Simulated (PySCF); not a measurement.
# NMR shielding calculation, with input and output: C2H7BF2Si2

The run: NMR shielding calculation of C2H7BF2Si2. Method and program: GIAO KT2/ANO-RCC-VDZP NMR shielding, non-relativistic, gas phase (PySCF 2.14.0).

The geometry comes from this level: GFN2-xTB. Figures and captions count atoms from 1; the log counts them from 0 in places.

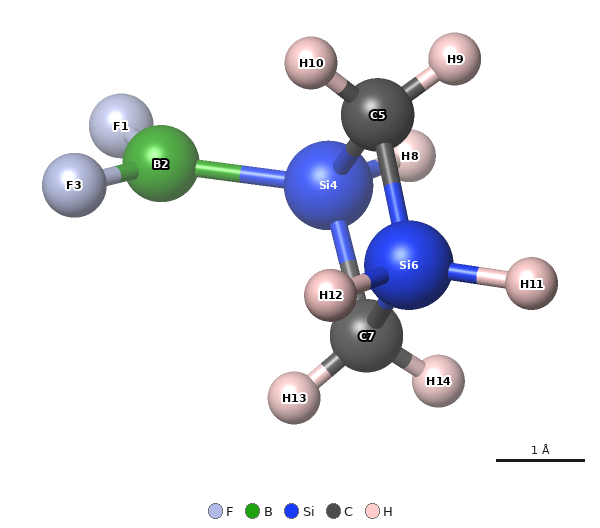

Figure 1. The structure (ball-and-stick view, seen at a tilt; atoms are numbered from 1 in the order of the input). Bond lengths as drawn: B–F 1.32 Å, B–Si 1.97 Å, C–H 1.09 Å, C–Si 1.92 to 1.93 Å and H–Si 1.46 to 1.47 Å.

The input:
```
{"job": {"kind": "nmr", "xc": "KT2", "basis": "ANO-RCC-VDZP", "pop": true}, "charge": 0, "multiplicity": 1}
F      3.589565     0.488552    -0.271818
B      2.300592     0.779697    -0.233879
F      2.087018     2.075112    -0.387720
Si     0.863097    -0.542790     0.019053
C     -0.426871    -0.084327     1.378829
Si    -1.835187     0.104693     0.090024
C     -0.577412    -0.423095    -1.258429
H      1.341243    -1.929435     0.169088
H     -0.596991    -0.872223     2.106430
H     -0.205321     0.816777     1.945332
H     -2.954086    -0.821960     0.272605
H     -2.336222     1.472176    -0.056738
H     -0.433741     0.302662    -2.054824
H     -0.816360    -1.366310    -1.740119
```

The first line tells a small driver script what to run in PySCF; the rest is the geometry in Å.

Hardware: 1 CPU thread, shared host.

Run as:
```bash
OMP_NUM_THREADS=1 python <driver script> task.json out
```

Output:
```
coarse grid: 13024 points
cycle   1  E = -893.2966648012  dE =  6.614e-01  |g| = 9.648e-01  |ddm| = 4.992e+00
cycle   2  E = -892.6785232296  dE =  6.181e-01  |g| = 1.959e+00  |ddm| = 2.513e+00
cycle   3  E = -893.4951830243  dE = -8.167e-01  |g| = 1.126e-01  |ddm| = 1.784e+00
cycle   4  E = -893.4980784077  dE = -2.895e-03  |g| = 6.232e-02  |ddm| = 1.907e-01
cycle   5  E = -893.4988843532  dE = -8.059e-04  |g| = 2.296e-02  |ddm| = 8.026e-02
cycle   6  E = -893.4990126135  dE = -1.283e-04  |g| = 6.194e-03  |ddm| = 2.624e-02
cycle   7  E = -893.4990223617  dE = -9.748e-06  |g| = 1.753e-03  |ddm| = 8.057e-03
final grid: 118288 points
cycle   8  E = -893.5145397595  dE =  6.743e-05  |g| = 3.826e-02  |ddm| = 6.598e-02
cycle   9  E = -893.5138224800  dE =  7.173e-04  |g| = 7.235e-02  |ddm| = 7.697e-02
cycle  10  E = -893.5148111086  dE = -9.886e-04  |g| = 2.390e-03  |ddm| = 5.183e-02
cycle  11  E = -893.5148130124  dE = -1.904e-06  |g| = 3.398e-04  |ddm| = 3.421e-03
cycle  12  E = -893.5148130410  dE = -2.861e-08  |g| = 1.245e-04  |ddm| = 4.617e-04
cycle  13  E = -893.5148130449  dE = -3.905e-09  |g| = 3.697e-05  |ddm| = 1.770e-04
cycle  14  E = -893.5148130453  dE = -3.508e-10  |g| = 1.248e-05  |ddm| = 5.829e-05
```

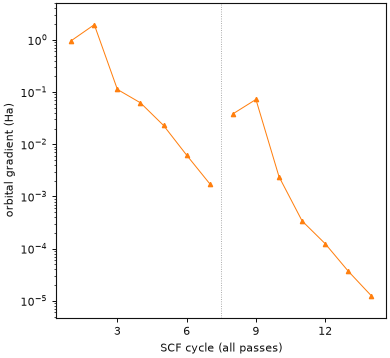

Figure 2. Convergence of the self-consistent field: orbital gradient against the SCF cycle. The dotted line marks the change from a coarse to the final integration grid. The first 7 cycles use a coarse grid, the final grid takes over at cycle 8, and the field converges after 14 cycles in all.

```
converged SCF energy = -893.5148130453

GIAO shielding tensors (ppm)
atom      isotropic    diamagn.    paramagn.     s11        s22        s33       span
  0 F      209.670     467.487    -257.817     25.744    261.788    341.477    315.733
  1 B       75.683     196.860    -121.177     53.527     85.974     87.548     34.022
  2 F      212.338     471.809    -259.471     15.898    271.730    349.386    333.489
  3 Si     442.858     889.589    -446.730    396.714    444.488    487.372     90.657
  4 C      192.532     239.525     -46.993    173.670    199.826    204.100     30.430
  5 Si     425.257     887.860    -462.603    367.041    413.978    494.753    127.712
  6 C      192.602     239.515     -46.913    173.761    199.897    204.149     30.388
  7 H       26.318      31.078      -4.760     24.105     24.371     30.476      6.371
  8 H       30.710      30.063       0.647     27.237     27.824     37.069      9.832
  9 H       30.819      30.688       0.131     27.216     28.468     36.772      9.556
 10 H       26.187      30.226      -4.039     23.199     24.515     30.848      7.649
 11 H       26.171      31.025      -4.854     23.649     24.502     30.363      6.713
 12 H       30.827      30.689       0.138     27.221     28.476     36.783      9.562
 13 H       30.716      30.065       0.651     27.240     27.830     37.077      9.837
```

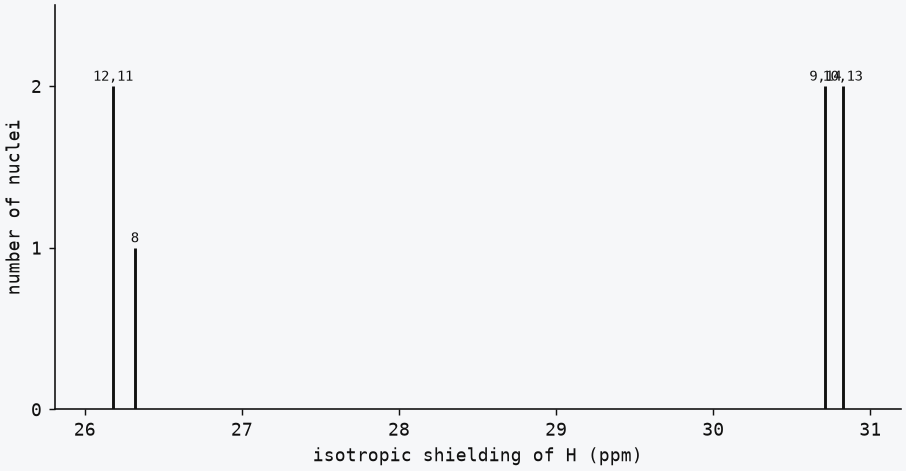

Figure 3. Isotropic shieldings of the hydrogen nuclei in this fixed geometry, labelled by atom number; shielding grows to the right, so chemical shift grows to the left. The least shielded is H12 (26.2 ppm), the most shielded H13 (30.8 ppm).

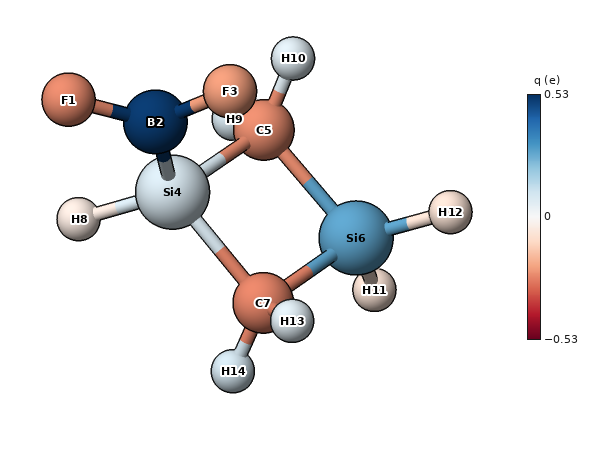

Figure 4. ESP-fitted charges, as the colour of each atom (ball-and-stick view, seen at a tilt; atoms are numbered from 1 in the order of the input). By element: F −0.25 to −0.22, B +0.50, Si +0.08 to +0.28, C −0.26 to −0.25 and H −0.07 to +0.09 e.

Summary:

| quantity | value |
| --- | --- |
| outcome | converged |
| total energy | −893.514813 hartree |
| HOMO | −6.74 eV |
| LUMO | −2.45 eV |
| dipole moment | 1.46 D |
| isotropic shielding, F | 209.7 to 212.3 ppm |
| isotropic shielding, B | 75.7 ppm |
| isotropic shielding, Si | 425.3 to 442.9 ppm |
| isotropic shielding, C | 192.5 to 192.6 ppm |
| isotropic shielding, H | 26.2 to 30.8 ppm |
| wall time | 83 s |
| peak memory | 0.67 GiB |

Settings chosen away from the usual ones: KT2/ANO-RCC-VDZP.

Hardware: one thread of Arm Neoverse V1. The machine was shared with other jobs.
